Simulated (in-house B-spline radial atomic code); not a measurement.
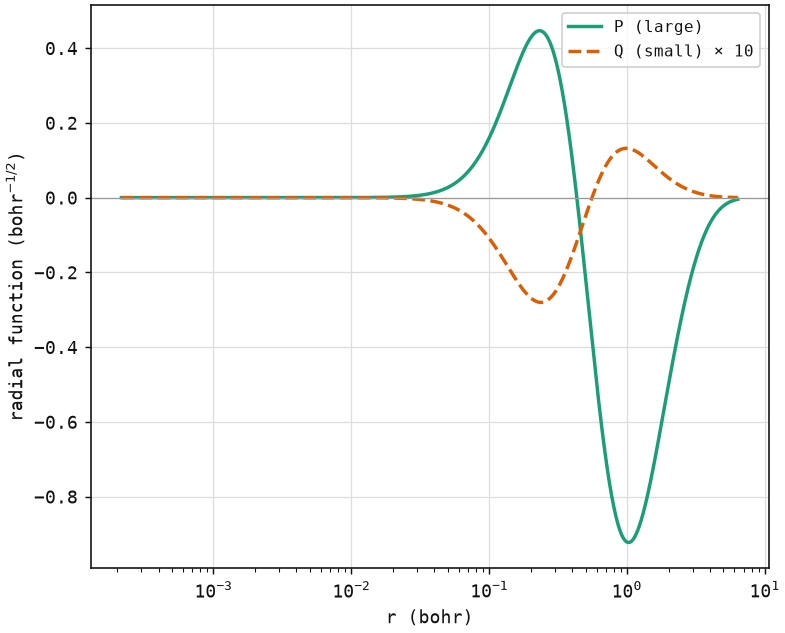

System: Np³⁺ (Z = 93, 90 electrons), configuration [Rn] 5f4 (open shells shared over both j by 2j + 1). Computed with an in-house B-spline radial code: Dirac-Hartree-Fock, average of configuration, Fermi nucleus, basis-set limit.

The plot shows the large and small radial components of one occupied spinor.

Which spinor (n, l, j) is it?

Answer. It is 5f7/2. The spinor has κ = −4: the large component has l = 3 and 1 radial node (r = 0.432 bohr), the small one has l = 4. The small component carries 0.033 % of the norm; ⟨r⟩ = 1.34 bohr and the eigenvalue is −32.6 eV. The nodes of P give n − l − 1 and its extent picks the shell; Q has as many nodes as P for κ < 0 and one more for κ > 0.

A run of the calculation behind this took 1.3 s (wall time) on one thread (processor not recorded).
